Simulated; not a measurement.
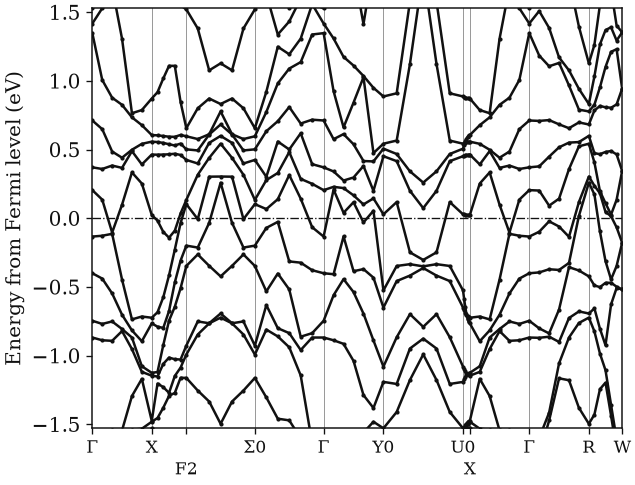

Band structure. Energies are counted from the Fermi level. The path runs straight from each named point to the next. The path has few k points, so lines between them are rough.

System: Ru2Pb, space group Imma, 6 atoms in the cell, a structure borrowed from another compound.

```cif
data_structure
_symmetry_space_group_name_H-M 'P 1'
_symmetry_Int_Tables_number 1
_cell_length_a 4.5153
_cell_length_b 5.7255
_cell_length_c 5.7255
_cell_angle_alpha 104.577
_cell_angle_beta 66.777
_cell_angle_gamma 113.223
_cell_volume 124.19
loop_
_atom_site_label
_atom_site_type_symbol
_atom_site_fract_x
_atom_site_fract_y
_atom_site_fract_z
_atom_site_occupancy
Ru1 Ru 0.33000 0.28000 0.12000 1
Ru2 Ru 0.33000 0.88000 0.72000 1
Ru3 Ru 0.67000 0.12000 0.28000 1
Ru4 Ru 0.67000 0.72000 0.88000 1
Pb1 Pb 0.89500 0.64500 0.35500 1
Pb2 Pb 0.10500 0.35500 0.64500 1
```

DFT with r2SCAN, PAW plane waves, no spin polarisation, 8×8×8 k mesh, 500 eV cutoff, Gaussian smearing of 0.06 eV.

Does this material conduct, going by its bands?

Answer. A metal: bands cross the Fermi level along this path.

By band count a gap could open at this filling. What closes it?

Answer. The last band that the electron count would fill rises to 0.32 eV above the Fermi level between Σ0 and Γ, leaving holes there, and the next band dips to 0.30 eV below it between Y0 and U0, holding electrons: an overlap of 0.62 eV.

The structure was built from a prototype or by substitution, so it need not be a known phase. The atoms aren't at rest in this cell (largest force 2.2 eV/Å), so the relaxed material can differ. The cell is at −13 GPa in this functional. Spin-orbit coupling is left out, which matters for Pb.

Timing: the run behind this (6 atoms in its input) took 2.2 min of wall time on one thread (processor not recorded). The program was a development build.
